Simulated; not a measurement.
# Molecular dynamics, with input and output: HfPH₃Cl₃F (part 1 of 3)

System: HfPH₃Cl₃F.
Method: RKS PBE0-D4/def2-SVP.

It belongs to a series of runs on one base structure; here: dynamics from the highest image of the converged band. Figures and captions count atoms from 1; the log counts them from 0 in places.

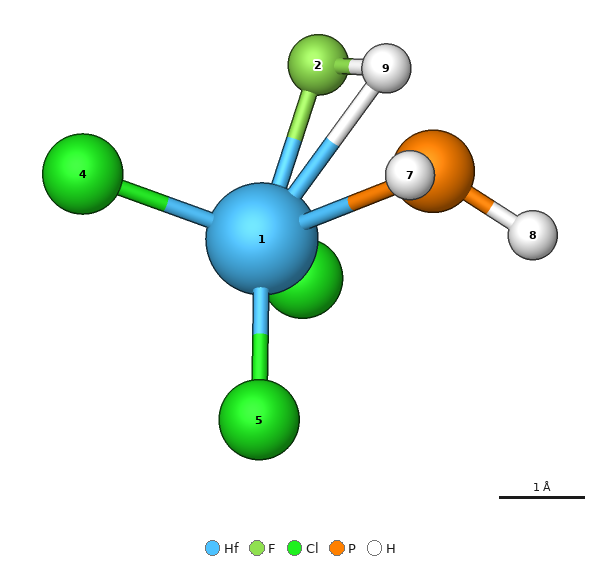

The structure as given in the input (ball-and-stick view, seen at a tilt; atoms are numbered from 1 in the order of the input). Sticks mark near contacts. Bond lengths as drawn: Cl–Hf 2.34 Å, F–H 1.12 Å, F–Hf 2.20 Å, Hf–P 2.69 Å, H–Hf 2.56 Å and H–P 1.41 Å.

The input:
```yaml
crystal:
  periodic: [false, false, false]
  atoms:
    - { symbol: Hf, position_ang: [-0.337032, -0.101515, -0.181854] }
    - { symbol: F, position_ang: [-0.323784, 1.225863, 1.571189] }
    - { symbol: Cl, position_ang: [1.737828, -0.960931, 0.470874] }
    - { symbol: Cl, position_ang: [-0.404801, 1.761055, -1.593379] }
    - { symbol: Cl, position_ang: [-1.09743, -1.78828, -1.611648] }
    - { symbol: P, position_ang: [-2.395914, -0.404622, 1.526734] }
    - { symbol: H, position_ang: [-3.666252, -0.165238, 0.955905] }
    - { symbol: H, position_ang: [-2.53159, -1.697051, 2.081081] }
    - { symbol: H, position_ang: [-1.269226, 0.818616, 2.013296] }
basis:
  gaussian: { orbitals: def2-SVP }
hamiltonian:
  xc: pbe0
  dispersion: d4
md:
  timestep: 0.5
  n_steps: 200
  ensemble: nve
  temperature: 300.0
  initial_velocities: maxwell_boltzmann
  seed: 5935
```

Machine: 4 threads of Intel Xeon (Granite Rapids), 32 GiB of memory available, shared host.

Launch command:
```bash
dft run input.yaml --threads 4 --pin off --max-ram 5120MiB --backend cpu --events-out ev --progress --plain --runs-dir out
```

What the program printed:
```
Engine: dft, x86_64-unknown-linux-gnu
Functional definition: PBE0
  parameter a = 0.25
  parameter kappa = 0.804
  parameter beta = 0.06672455060314922
  exchange = (1 - a)*pbe_x(kappa = kappa, mu = beta*pi^2/3) + a*exact_x
  correlation = pbe_c(beta = beta)
1341 factors; integrals over basis functions are off by at most 2.8e-4 eV
mean field evaluation 1: about -50898.5035 eV, gradient 3.2e1 eV
mean field evaluation 2: about -50893.5801 eV, gradient 5.9e1 eV
mean field evaluation 4: about -50900.6080 eV, gradient 2.7e0 eV
mean field evaluation 8: about -50900.6711 eV, gradient 8.0e-2 eV
mean field evaluation 16: about -50900.6712 eV, gradient 3.8e-5 eV
mean field -50900.67115799 eV, -1870.5651633422 hartree, gradient 3.8e-5 eV, S^2 0.000000; 0 other end points of the search recorded, 0 dependent functions left out
the calculation of the forces begins
reference -50900.67121687 eV, -1870.5651655057 hartree; 45, 45 occupied and 88, 88 virtual orbitals, 1341 factors
md step     0: t =     0.00 fs  T =   300.0 K  F+E_penalty+E_count = -50900.94338780 eV  E_kin = 0.271446 eV  conserved = -50900.67194180 eV  (28 SCF iters)
these checks for a lower state are left out or cut short: starts, cluster_reference, orbital_swaps, neighbouring_geometries, increment
1341 factors; integrals over basis functions are off by at most 2.9e-4 eV
mean field -50900.66725825 eV, -1870.5650200293 hartree, gradient 1.6e-5 eV, S^2 0.000000; 0 other end points of the search recorded, 0 dependent functions left out
the calculation of the forces begins
reference -50900.66731710 eV, -1870.5650221920 hartree; 45, 45 occupied and 88, 88 virtual orbitals, 1341 factors
md step     1: t =     0.50 fs  T =   295.6 K  F+E_penalty+E_count = -50900.93934693 eV  E_kin = 0.267503 eV  conserved = -50900.67184421 eV  (33 SCF iters, 3 dispersion substeps)
[... from here on the SCF iterations and repeated set-up lines of each step are left out, up to the last step ...]
md step     2: t =     1.00 fs  T =   283.5 K  F+E_penalty+E_count = -50900.92820196 eV  E_kin = 0.256520 eV  conserved = -50900.67168223 eV  (33 SCF iters, 3 dispersion substeps)
md step     3: t =     1.50 fs  T =   266.2 K  F+E_penalty+E_count = -50900.91234816 eV  E_kin = 0.240852 eV  conserved = -50900.67149621 eV  (33 SCF iters, 3 dispersion substeps)
md step     4: t =     2.00 fs  T =   246.8 K  F+E_penalty+E_count = -50900.89462475 eV  E_kin = 0.223306 eV  conserved = -50900.67131869 eV  (33 SCF iters, 3 dispersion substeps)
md step     5: t =     2.50 fs  T =   228.4 K  F+E_penalty+E_count = -50900.87779270 eV  E_kin = 0.206621 eV  conserved = -50900.67117196 eV  (33 SCF iters, 3 dispersion substeps)
md step     6: t =     3.00 fs  T =   213.4 K  F+E_penalty+E_count = -50900.86416117 eV  E_kin = 0.193091 eV  conserved = -50900.67107023 eV  (33 SCF iters, 3 dispersion substeps)
md step     7: t =     3.50 fs  T =   203.7 K  F+E_penalty+E_count = -50900.85534903 eV  E_kin = 0.184329 eV  conserved = -50900.67101971 eV  (33 SCF iters, 3 dispersion substeps)
md step     8: t =     4.00 fs  T =   200.2 K  F+E_penalty+E_count = -50900.85215893 eV  E_kin = 0.181135 eV  conserved = -50900.67102356 eV  (32 SCF iters, 3 dispersion substeps)
md step     9: t =     4.50 fs  T =   202.7 K  F+E_penalty+E_count = -50900.85452534 eV  E_kin = 0.183444 eV  conserved = -50900.67108095 eV  (32 SCF iters, 3 dispersion substeps)
md step    10: t =     5.00 fs  T =   210.4 K  F+E_penalty+E_count = -50900.86152996 eV  E_kin = 0.190342 eV  conserved = -50900.67118749 eV  (33 SCF iters, 3 dispersion substeps)
md step    11: t =     5.50 fs  T =   221.2 K  F+E_penalty+E_count = -50900.87148390 eV  E_kin = 0.200150 eV  conserved = -50900.67133347 eV  (33 SCF iters, 3 dispersion substeps)
md step    12: t =     6.00 fs  T =   232.8 K  F+E_penalty+E_count = -50900.88209903 eV  E_kin = 0.210597 eV  conserved = -50900.67150160 eV  (33 SCF iters, 3 dispersion substeps)
md step    13: t =     6.50 fs  T =   242.2 K  F+E_penalty+E_count = -50900.89077939 eV  E_kin = 0.219113 eV  conserved = -50900.67166590 eV  (33 SCF iters, 3 dispersion substeps)
md step    14: t =     7.00 fs  T =   246.7 K  F+E_penalty+E_count = -50900.89505402 eV  E_kin = 0.223264 eV  conserved = -50900.67179045 eV  (33 SCF iters, 3 dispersion substeps)
md step    15: t =     7.50 fs  T =   244.6 K  F+E_penalty+E_count = -50900.89314256 eV  E_kin = 0.221308 eV  conserved = -50900.67183503 eV  (33 SCF iters, 3 dispersion substeps)
md step    16: t =     8.00 fs  T =   235.2 K  F+E_penalty+E_count = -50900.88456333 eV  E_kin = 0.212796 eV  conserved = -50900.67176779 eV  (33 SCF iters, 3 dispersion substeps)
md step    17: t =     8.50 fs  T =   219.9 K  F+E_penalty+E_count = -50900.87059129 eV  E_kin = 0.199009 eV  conserved = -50900.67158274 eV  (28 SCF iters, 3 dispersion substeps)
md step    18: t =     9.00 fs  T =   202.2 K  F+E_penalty+E_count = -50900.85429858 eV  E_kin = 0.182982 eV  conserved = -50900.67131620 eV  (33 SCF iters, 3 dispersion substeps)
md step    19: t =     9.50 fs  T =   186.7 K  F+E_penalty+E_count = -50900.83995119 eV  E_kin = 0.168904 eV  conserved = -50900.67104750 eV  (32 SCF iters, 3 dispersion substeps)
md step    20: t =    10.00 fs  T =   177.8 K  F+E_penalty+E_count = -50900.83177620 eV  E_kin = 0.160903 eV  conserved = -50900.67087347 eV  (32 SCF iters, 3 dispersion substeps)
md step    21: t =    10.50 fs  T =   178.6 K  F+E_penalty+E_count = -50900.83249087 eV  E_kin = 0.161627 eV  conserved = -50900.67086391 eV  (32 SCF iters, 3 dispersion substeps)
md step    22: t =    11.00 fs  T =   189.2 K  F+E_penalty+E_count = -50900.84225121 eV  E_kin = 0.171226 eV  conserved = -50900.67102527 eV  (32 SCF iters, 3 dispersion substeps)
md step    23: t =    11.50 fs  T =   207.0 K  F+E_penalty+E_count = -50900.85856220 eV  E_kin = 0.187267 eV  conserved = -50900.67129544 eV  (32 SCF iters, 3 dispersion substeps)
md step    24: t =    12.00 fs  T =   227.3 K  F+E_penalty+E_count = -50900.87721194 eV  E_kin = 0.205635 eV  conserved = -50900.67157725 eV  (31 SCF iters, 3 dispersion substeps)
md step    25: t =    12.50 fs  T =   245.3 K  F+E_penalty+E_count = -50900.89375077 eV  E_kin = 0.221968 eV  conserved = -50900.67178325 eV  (32 SCF iters, 3 dispersion substeps)
md step    26: t =    13.00 fs  T =   257.5 K  F+E_penalty+E_count = -50900.90484434 eV  E_kin = 0.232977 eV  conserved = -50900.67186715 eV  (33 SCF iters, 3 dispersion substeps)
md step    27: t =    13.50 fs  T =   262.2 K  F+E_penalty+E_count = -50900.90902919 eV  E_kin = 0.237202 eV  conserved = -50900.67182741 eV  (33 SCF iters, 3 dispersion substeps)
md step    28: t =    14.00 fs  T =   259.8 K  F+E_penalty+E_count = -50900.90678615 eV  E_kin = 0.235093 eV  conserved = -50900.67169345 eV  (33 SCF iters, 3 dispersion substeps)
md step    29: t =    14.50 fs  T =   252.7 K  F+E_penalty+E_count = -50900.90012540 eV  E_kin = 0.228619 eV  conserved = -50900.67150641 eV  (33 SCF iters, 3 dispersion substeps)
md step    30: t =    15.00 fs  T =   243.9 K  F+E_penalty+E_count = -50900.89196335 eV  E_kin = 0.220658 eV  conserved = -50900.67130552 eV  (33 SCF iters, 3 dispersion substeps)
md step    31: t =    15.50 fs  T =   236.9 K  F+E_penalty+E_count = -50900.88550926 eV  E_kin = 0.214389 eV  conserved = -50900.67112066 eV  (32 SCF iters, 3 dispersion substeps)
md step    32: t =    16.00 fs  T =   235.2 K  F+E_penalty+E_count = -50900.88377741 eV  E_kin = 0.212806 eV  conserved = -50900.67097128 eV  (33 SCF iters, 3 dispersion substeps)
md step    33: t =    16.50 fs  T =   241.4 K  F+E_penalty+E_count = -50900.88925261 eV  E_kin = 0.218384 eV  conserved = -50900.67086849 eV  (32 SCF iters, 3 dispersion substeps)
md step    34: t =    17.00 fs  T =   257.4 K  F+E_penalty+E_count = -50900.90369029 eV  E_kin = 0.232872 eV  conserved = -50900.67081846 eV  (33 SCF iters, 3 dispersion substeps)
md step    35: t =    17.50 fs  T =   284.2 K  F+E_penalty+E_count = -50900.92801185 eV  E_kin = 0.257189 eV  conserved = -50900.67082246 eV  (28 SCF iters, 3 dispersion substeps)
md step    36: t =    18.00 fs  T =   322.0 K  F+E_penalty+E_count = -50900.96227144 eV  E_kin = 0.291392 eV  conserved = -50900.67087936 eV  (32 SCF iters, 3 dispersion substeps)
md step    37: t =    18.50 fs  T =   369.9 K  F+E_penalty+E_count = -50901.00567346 eV  E_kin = 0.334688 eV  conserved = -50900.67098539 eV  (32 SCF iters, 3 dispersion substeps)
md step    38: t =    19.00 fs  T =   426.1 K  F+E_penalty+E_count = -50901.05664551 eV  E_kin = 0.385513 eV  conserved = -50900.67113203 eV  (32 SCF iters, 3 dispersion substeps)
md step    39: t =    19.50 fs  T =   488.2 K  F+E_penalty+E_count = -50901.11299338 eV  E_kin = 0.441690 eV  conserved = -50900.67130376 eV  (32 SCF iters, 3 dispersion substeps)
md step    40: t =    20.00 fs  T =   553.4 K  F+E_penalty+E_count = -50901.17217502 eV  E_kin = 0.500700 eV  conserved = -50900.67147483 eV  (32 SCF iters, 3 dispersion substeps)
md step    41: t =    20.50 fs  T =   619.0 K  F+E_penalty+E_count = -50901.23172484 eV  E_kin = 0.560114 eV  conserved = -50900.67161077 eV  (32 SCF iters, 3 dispersion substeps)
md step    42: t =    21.00 fs  T =   683.1 K  F+E_penalty+E_count = -50901.28979993 eV  E_kin = 0.618124 eV  conserved = -50900.67167568 eV  (32 SCF iters, 3 dispersion substeps)
md step    43: t =    21.50 fs  T =   745.0 K  F+E_penalty+E_count = -50901.34572226 eV  E_kin = 0.674073 eV  conserved = -50900.67164919 eV  (32 SCF iters, 3 dispersion substeps)
md step    44: t =    22.00 fs  T =   805.4 K  F+E_penalty+E_count = -50901.40027086 eV  E_kin = 0.728727 eV  conserved = -50900.67154372 eV  (32 SCF iters, 3 dispersion substeps)
md step    45: t =    22.50 fs  T =   866.5 K  F+E_penalty+E_count = -50901.45545168 eV  E_kin = 0.784036 eV  conserved = -50900.67141604 eV  (32 SCF iters, 3 dispersion substeps)
md step    46: t =    23.00 fs  T =   930.9 K  F+E_penalty+E_count = -50901.51361156 eV  E_kin = 0.842259 eV  conserved = -50900.67135240 eV  (32 SCF iters, 3 dispersion substeps)
md step    47: t =    23.50 fs  T =   999.9 K  F+E_penalty+E_count = -50901.57612858 eV  E_kin = 0.904700 eV  conserved = -50900.67142871 eV  (31 SCF iters, 3 dispersion substeps)
md step    48: t =    24.00 fs  T =  1072.7 K  F+E_penalty+E_count = -50901.64226974 eV  E_kin = 0.970603 eV  conserved = -50900.67166665 eV  (31 SCF iters, 3 dispersion substeps)
md step    49: t =    24.50 fs  T =  1145.9 K  F+E_penalty+E_count = -50901.70884817 eV  E_kin = 1.036829 eV  conserved = -50900.67201929 eV  (32 SCF iters, 3 dispersion substeps)
md step    50: t =    25.00 fs  T =  1214.1 K  F+E_penalty+E_count = -50901.77090571 eV  E_kin = 1.098512 eV  conserved = -50900.67239349 eV  (32 SCF iters, 3 dispersion substeps)
md step    51: t =    25.50 fs  T =  1271.4 K  F+E_penalty+E_count = -50901.82309538 eV  E_kin = 1.150403 eV  conserved = -50900.67269287 eV  (32 SCF iters, 3 dispersion substeps)
md step    52: t =    26.00 fs  T =  1313.3 K  F+E_penalty+E_count = -50901.86112170 eV  E_kin = 1.188264 eV  conserved = -50900.67285766 eV  (31 SCF iters, 3 dispersion substeps)
md step    53: t =    26.50 fs  T =  1337.1 K  F+E_penalty+E_count = -50901.88266681 eV  E_kin = 1.209791 eV  conserved = -50900.67287580 eV  (30 SCF iters, 3 dispersion substeps)
md step    54: t =    27.00 fs  T =  1342.6 K  F+E_penalty+E_count = -50901.88760967 eV  E_kin = 1.214838 eV  conserved = -50900.67277148 eV  (32 SCF iters, 3 dispersion substeps)
md step    55: t =    27.50 fs  T =  1331.9 K  F+E_penalty+E_count = -50901.87768844 eV  E_kin = 1.205102 eV  conserved = -50900.67258630 eV  (31 SCF iters, 3 dispersion substeps)
md step    56: t =    28.00 fs  T =  1308.0 K  F+E_penalty+E_count = -50901.85587722 eV  E_kin = 1.183512 eV  conserved = -50900.67236479 eV  (32 SCF iters, 3 dispersion substeps)
md step    57: t =    28.50 fs  T =  1274.9 K  F+E_penalty+E_count = -50901.82571280 eV  E_kin = 1.153570 eV  conserved = -50900.67214231 eV  (32 SCF iters, 3 dispersion substeps)
md step    58: t =    29.00 fs  T =  1236.5 K  F+E_penalty+E_count = -50901.79074283 eV  E_kin = 1.118801 eV  conserved = -50900.67194137 eV  (32 SCF iters, 3 dispersion substeps)
md step    59: t =    29.50 fs  T =  1196.2 K  F+E_penalty+E_count = -50901.75415191 eV  E_kin = 1.082375 eV  conserved = -50900.67177736 eV  (32 SCF iters, 3 dispersion substeps)
md step    60: t =    30.00 fs  T =  1157.0 K  F+E_penalty+E_count = -50901.71851966 eV  E_kin = 1.046863 eV  conserved = -50900.67165715 eV  (32 SCF iters, 3 dispersion substeps)
md step    61: t =    30.50 fs  T =  1120.8 K  F+E_penalty+E_count = -50901.68569580 eV  E_kin = 1.014113 eV  conserved = -50900.67158294 eV  (31 SCF iters, 3 dispersion substeps)
md step    62: t =    31.00 fs  T =  1088.8 K  F+E_penalty+E_count = -50901.65676557 eV  E_kin = 0.985212 eV  conserved = -50900.67155365 eV  (32 SCF iters, 3 dispersion substeps)
md step    63: t =    31.50 fs  T =  1061.5 K  F+E_penalty+E_count = -50901.63207168 eV  E_kin = 0.960505 eV  conserved = -50900.67156680 eV  (32 SCF iters, 3 dispersion substeps)
md step    64: t =    32.00 fs  T =  1038.5 K  F+E_penalty+E_count = -50901.61127720 eV  E_kin = 0.939661 eV  conserved = -50900.67161591 eV  (31 SCF iters, 3 dispersion substeps)
md step    65: t =    32.50 fs  T =  1018.8 K  F+E_penalty+E_count = -50901.59349751 eV  E_kin = 0.921809 eV  conserved = -50900.67168877 eV  (31 SCF iters, 3 dispersion substeps)
md step    66: t =    33.00 fs  T =  1001.0 K  F+E_penalty+E_count = -50901.57752626 eV  E_kin = 0.905761 eV  conserved = -50900.67176476 eV  (31 SCF iters, 3 dispersion substeps)
md step    67: t =    33.50 fs  T =   984.0 K  F+E_penalty+E_count = -50901.56218205 eV  E_kin = 0.890366 eV  conserved = -50900.67181582 eV  (31 SCF iters, 3 dispersion substeps)
md step    68: t =    34.00 fs  T =   967.0 K  F+E_penalty+E_count = -50901.54677224 eV  E_kin = 0.874965 eV  conserved = -50900.67180733 eV  (31 SCF iters, 3 dispersion substeps)
md step    69: t =    34.50 fs  T =   950.4 K  F+E_penalty+E_count = -50901.53162131 eV  E_kin = 0.859913 eV  conserved = -50900.67170846 eV  (31 SCF iters, 3 dispersion substeps)
md step    70: t =    35.00 fs  T =   936.1 K  F+E_penalty+E_count = -50901.51850607 eV  E_kin = 0.846994 eV  conserved = -50900.67151234 eV  (31 SCF iters, 3 dispersion substeps)
md step    71: t =    35.50 fs  T =   927.8 K  F+E_penalty+E_count = -50901.51073216 eV  E_kin = 0.839484 eV  conserved = -50900.67124775 eV  (31 SCF iters, 3 dispersion substeps)
md step    72: t =    36.00 fs  T =   930.2 K  F+E_penalty+E_count = -50901.51261502 eV  E_kin = 0.841623 eV  conserved = -50900.67099202 eV  (31 SCF iters, 3 dispersion substeps)
md step    73: t =    36.50 fs  T =   947.6 K  F+E_penalty+E_count = -50901.52826413 eV  E_kin = 0.857414 eV  conserved = -50900.67084996 eV  (27 SCF iters, 3 dispersion substeps)
md step    74: t =    37.00 fs  T =   982.6 K  F+E_penalty+E_count = -50901.55997585 eV  E_kin = 0.889064 eV  conserved = -50900.67091165 eV  (31 SCF iters, 3 dispersion substeps)
md step    75: t =    37.50 fs  T =  1034.1 K  F+E_penalty+E_count = -50901.60688613 eV  E_kin = 0.935684 eV  conserved = -50900.67120246 eV  (31 SCF iters, 3 dispersion substeps)
md step    76: t =    38.00 fs  T =  1097.4 K  F+E_penalty+E_count = -50901.66459472 eV  E_kin = 0.992930 eV  conserved = -50900.67166451 eV  (31 SCF iters, 3 dispersion substeps)
md step    77: t =    38.50 fs  T =  1164.7 K  F+E_penalty+E_count = -50901.72603963 eV  E_kin = 1.053858 eV  conserved = -50900.67218146 eV  (31 SCF iters, 3 dispersion substeps)
md step    78: t =    39.00 fs  T =  1227.5 K  F+E_penalty+E_count = -50901.78325964 eV  E_kin = 1.110630 eV  conserved = -50900.67262940 eV  (31 SCF iters, 3 dispersion substeps)
md step    79: t =    39.50 fs  T =  1278.0 K  F+E_penalty+E_count = -50901.82928234 eV  E_kin = 1.156358 eV  conserved = -50900.67292412 eV  (31 SCF iters, 3 dispersion substeps)
md step    80: t =    40.00 fs  T =  1311.2 K  F+E_penalty+E_count = -50901.85944674 eV  E_kin = 1.186409 eV  conserved = -50900.67303740 eV  (31 SCF iters, 3 dispersion substeps)
md step    81: t =    40.50 fs  T =  1325.0 K  F+E_penalty+E_count = -50901.87188575 eV  E_kin = 1.198898 eV  conserved = -50900.67298758 eV  (31 SCF iters, 3 dispersion substeps)
md step    82: t =    41.00 fs  T =  1320.1 K  F+E_penalty+E_count = -50901.86728626 eV  E_kin = 1.194467 eV  conserved = -50900.67281883 eV  (31 SCF iters, 3 dispersion substeps)
md step    83: t =    41.50 fs  T =  1299.3 K  F+E_penalty+E_count = -50901.84823248 eV  E_kin = 1.175651 eV  conserved = -50900.67258137 eV  (31 SCF iters, 3 dispersion substeps)
md step    84: t =    42.00 fs  T =  1266.7 K  F+E_penalty+E_count = -50901.81842955 eV  E_kin = 1.146110 eV  conserved = -50900.67231919 eV  (31 SCF iters, 3 dispersion substeps)
md step    85: t =    42.50 fs  T =  1226.7 K  F+E_penalty+E_count = -50901.78199728 eV  E_kin = 1.109930 eV  conserved = -50900.67206743 eV  (31 SCF iters, 3 dispersion substeps)
```

Run time: the PBE0-D4/def2-SVP dynamics run behind this (9 atoms in its input) took 5.8 min of wall time on 4 threads of Intel Xeon 6975P-C (Granite Rapids). The machine was shared, and the program was a development build.
